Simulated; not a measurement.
**C3H7Cl3OZr: reading failed and doubtful runs**

Aim: try 1 input for C3H7Cl3OZr as typed, read how each ends, and find what has to change.

Program: an electronic-structure code, Gaussian basis. Level of theory: the settings change from run to run. These are calculated values, not measurements.

3 further runs of the same task are left out: 3 set aside as unsound or not needed. Runs told in other sessions of the task aren't counted.

## 1. The geometry

The structure was relaxed beforehand with PBE-D4/def2-SVP. Zr takes a core potential in def2 sets; no spin-orbit term is included.

15 atoms, charge 0, spin multiplicity 1.

Atoms are counted from 1 here; the program's logs count them from 0.

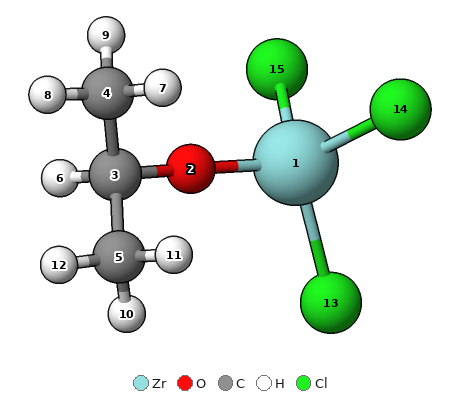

The geometry (zirconium light teal, oxygen red, carbon grey, hydrogen white, chlorine green); atoms are numbered from 1 in the order of the file.

As a file:

```xyz
15
charge 0, multiplicity 1
Zr   -0.9249   -0.8204   -2.2124
O    -0.0660   -0.5093   -0.5651
C     0.5394   -0.1632    0.6779
C    -0.5418   -0.0661    1.7511
C     1.3414    1.1236    0.5031
H     1.2337   -0.9971    0.9301
H    -1.2558    0.7468    1.5100
H    -0.0878    0.1497    2.7382
H    -1.1051   -1.0163    1.8291
H     2.0904    1.0142   -0.3056
H     0.6693    1.9679    0.2481
H     1.8764    1.3757    1.4401
Cl    0.5910   -0.2649   -3.9341
Cl   -2.8362    0.5602   -2.3024
Cl   -1.5242   -3.1007   -2.3081
```

## 2. Attempt 1

Input file in.yaml:

```yaml
crystal:
  periodic: [false, false, false]
  atoms:
    - {symbol: Zr, position_ang: [-0.827879, -0.898073, -2.303445]}
    - {symbol: Xx, position_ang: [0.007688, -0.567153, -0.725057]}
    - {symbol: C, position_ang: [0.399851, -0.248061, 0.818003]}
    - {symbol: C, position_ang: [-0.240812, 0.041161, 1.676384]}
    - {symbol: C, position_ang: [1.397376, 1.094579, 0.639637]}
    - {symbol: H, position_ang: [1.328687, -1.189051, 1.111629]}
    - {symbol: H, position_ang: [-1.365152, 0.793740, 1.566449]}
    - {symbol: H, position_ang: [-0.324896, -0.074730, 2.565123]}
    - {symbol: H, position_ang: [-1.003054, -1.095119, 1.704636]}
    - {symbol: H, position_ang: [1.967205, 0.839058, -0.169861]}
    - {symbol: H, position_ang: [0.840899, 2.075976, 0.431424]}
    - {symbol: H, position_ang: [1.911955, 1.523494, 1.459522]}
    - {symbol: Cl, position_ang: [0.483380, -0.305846, -3.893587]}
    - {symbol: Cl, position_ang: [-2.990845, 0.491157, -2.371677]}
    - {symbol: Cl, position_ang: [-1.460284, -2.998281, -2.268860]}
basis:
  gaussian: {orbitals: def2-SVP, final_grid: {core_spheres: 8, valence_spheres: 7, degree: 23}}
total_charge: 1
magnetization: {spin_polarized: true, initial_magnetization: 1}
hamiltonian: {xc: {name: r2SCANh}, dispersion: d3bjatm}
output: {forces: true}
```

Launch:

```console
dft run in.yaml --threads 4 --pin off --events-out ev --progress --plain --max-ram 4787MiB
```

The log of the run:

```text
Error: YAML parse error: error: line 5 column 16: `Xx` is not an element symbol (H … Og, case-exact)
 --> <input>:5:16
  |
3 |   atoms:
4 |     - {symbol: Zr, position_ang: [-0.827879, -0.898073, -2.303445]}
5 |     - {symbol: Xx, position_ang: [0.007688, -0.567153, -0.725057]}
  |                ^ `Xx` is not an element symbol (H … Og, case-exact)
6 |     - {symbol: C, position_ang: [0.399851, -0.248061, 0.818003]}
7 |     - {symbol: C, position_ang: [-0.240812, 0.041161, 1.676384]}
  |
```

Run time: 0.05 s. Hardware: 4 threads of Arm Neoverse V2, shared host.

Diagnosis: The program refused the input. An element symbol is wrong. It also asks for charge 1 and multiplicity 2, another species or state than the molecule above. Its coordinates are also moved off the relaxed structure (shortest distance 0.90 Å, against 1.11 Å), and have to be restored too. Cure: correct the symbol, and set charge and spin to those of the species named.

## 3. How the tries ended

| attempt | level | ended | cause | time |
| --- | --- | --- | --- | --- |
| 1 | r2SCANh/def2-SVP | refused | an element symbol is wrong | 0.05 s |

1 refused. A refusal costs next to no computing time.
